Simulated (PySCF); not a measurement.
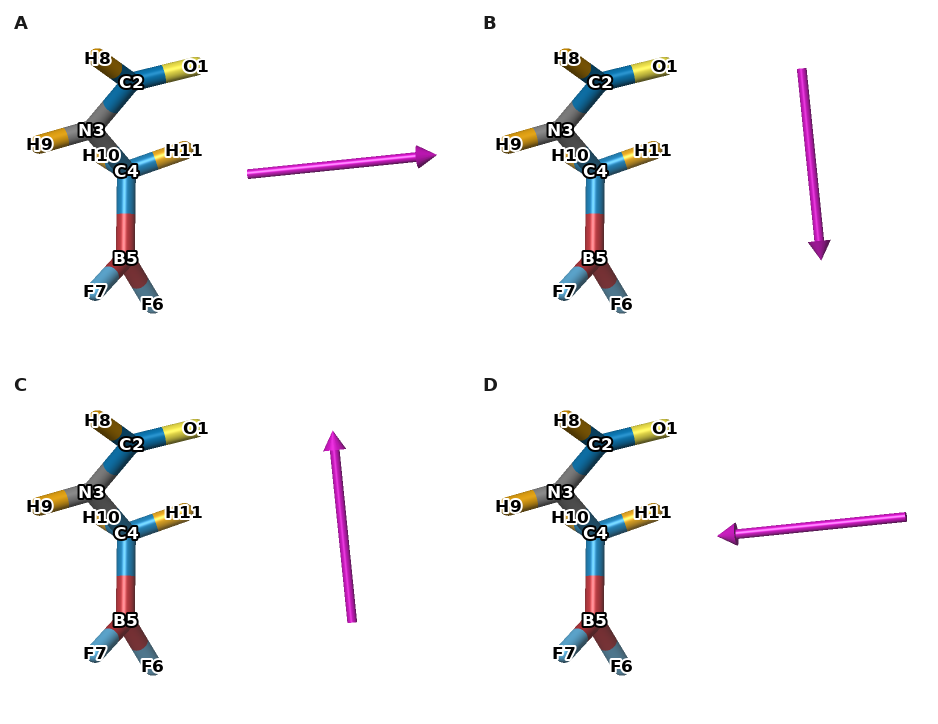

The same molecule four times, each with an arrow. Geometry: an end point of a reaction path computed with GFN2-xTB. Level of theory: PBE0/pcSseg-1, gas phase (PySCF 2.14.0).

### Which arrow points along the dipole moment, from the negative to the positive end?

D. The dipole moment is 3.27 D; it points from the side of O1 to the side of H9 (the outermost atoms at the two ends).

Run time: the PBE0/pcSseg-1 NMR shielding run behind this (11 atoms in its input) took 11 s of wall time on one thread of Arm Neoverse V1, with a peak memory of 0.68 GiB. The host was shared, so the time is rough.
